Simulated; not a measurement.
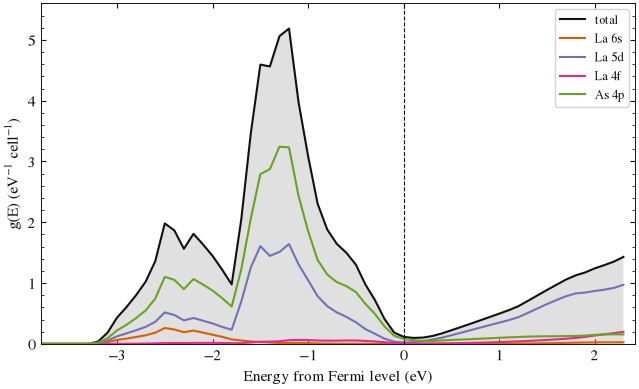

Density of states. Energies are counted from the Fermi level. The partial curves are projected on Löwdin-orthogonalised atomic shells.

System: LaAs, space group Fm-3m (No. 225), 2 atoms in the cell, rocksalt type.

Space group Fm-3m (No. 225). a = 6.125 Å, b = 6.125 Å, c = 6.125 Å, α = 90.00°, β = 90.00°, γ = 90.00°
```tsv
atom	site	symmetry	x	y	z
La	4b	m-3m	0.5000	0.0000	0.0000
As	4a	m-3m	0.0000	0.0000	0.0000
```

DFT PBE+U by linear response, scalar-relativistic, plane waves, PAW, no spin polarisation, 8×8×8 k mesh, 420 eV cutoff, Gaussian smearing of 0.05 eV.

**What is the density of states at the Fermi level?**

It is a metal. The density of states at the Fermi level isn't well fixed here: it changes fast, and within 0.3 eV it runs from 0.098 to 0.72 per eV and cell.

**Where is the tallest peak in the window, and which states make it?**

The tallest peak in the window is at −1.2 eV; by projected weight it is As 4p (65 %) and La 5d (30 %).

Run time: the run behind this (2 atoms in its input) took 7.8 s of wall time on 4 threads of Arm Neoverse V2, with a peak memory of 0.5 GiB. The host was shared, so the time is rough. The program was a development build.
